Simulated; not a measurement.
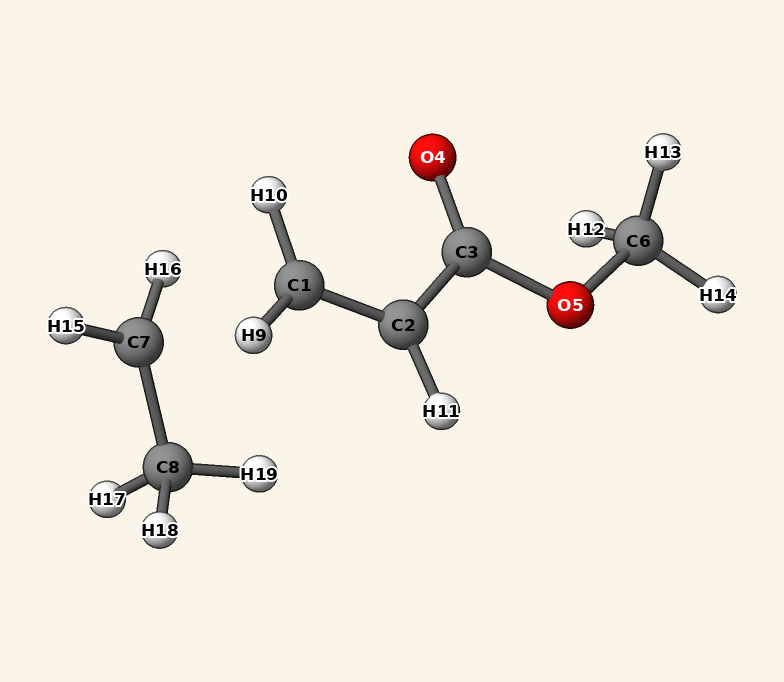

The questions are on Mulliken charges. State: neutral, doublet. The geometry was computed by a saddle-point search with PBE0-D4/def2-TZVP. Level of theory: UKS PBE0-D4/def2-TZVP.

Which atom carries the highest charge (most positive or least negative)?

Answer. C3 (0.36 e).

And the lowest?

Answer. O4 (−0.36 e).

List the Mulliken charges.

| atom | value (e) |
| --- | --- |
| C1 | −0.22 |
| C2 | −0.23 |
| C3 | 0.36 |
| O4 | −0.36 |
| O5 | −0.23 |
| C6 | −0.22 |
| C7 | −0.29 |
| C8 | −0.34 |
| H9 | 0.14 |
| H10 | 0.17 |
| H11 | 0.13 |
| H12 | 0.13 |
| H13 | 0.14 |
| H14 | 0.14 |
| H15 | 0.14 |
| H16 | 0.15 |
| H17 | 0.14 |
| H18 | 0.12 |
| H19 | 0.13 |

Mulliken values depend strongly on the basis set and can even reverse the polarity of a bond.

Cost: the PBE0-D4/def2-TZVP vibrational analysis behind this (19 atoms in its input) took 6.5 min (wall time) on one NVIDIA H100 GPU, with 4 threads (processor not recorded). The GPU was shared with other jobs. The program was a development build.
